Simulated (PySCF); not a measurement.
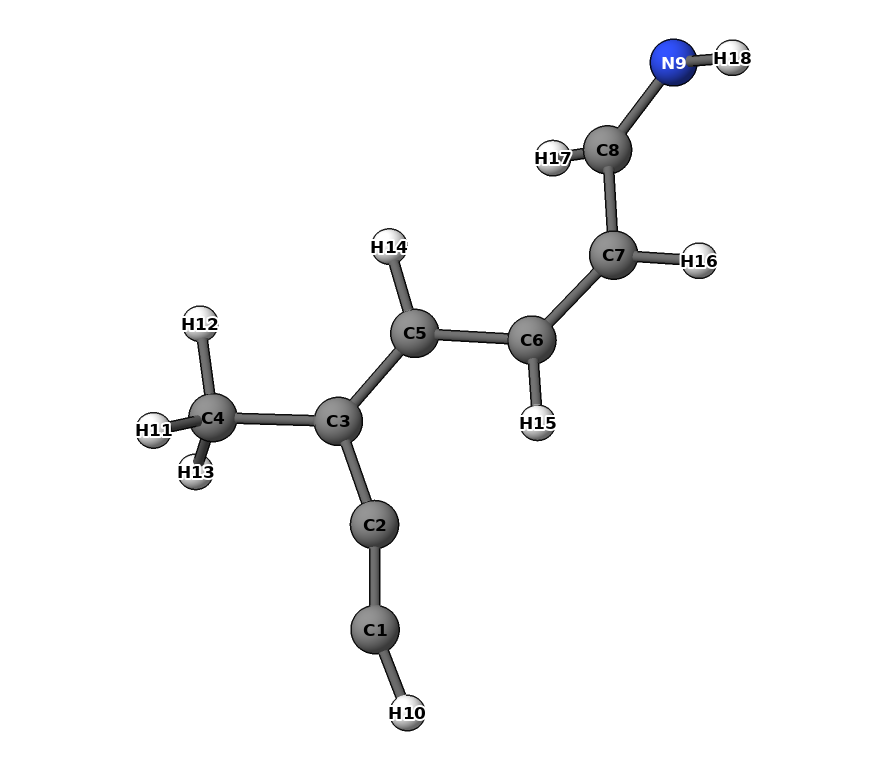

The questions are on isotropic NMR shieldings of the H atoms. Geometry: a frame of a GFN2-xTB molecular-dynamics simulation, not a minimum. Method: GIAO PBE0/pcSseg-1 NMR shielding, non-relativistic, gas phase (PySCF 2.14.0).

Give the isotropic NMR shieldings of the H atoms atom by atom.

| atom | σ (ppm) |
| --- | --- |
| H10 | 28.03 |
| H11 | 29.75 |
| H12 | 28.28 |
| H13 | 29.11 |
| H14 | 24.62 |
| H15 | 23.95 |
| H16 | 25.90 |
| H17 | 22.17 |
| H18 | 19.84 |

Time and hardware: the PBE0/pcSseg-1 NMR shielding run behind this (18 atoms in its input) took 81 s of wall time on one thread (processor not recorded).
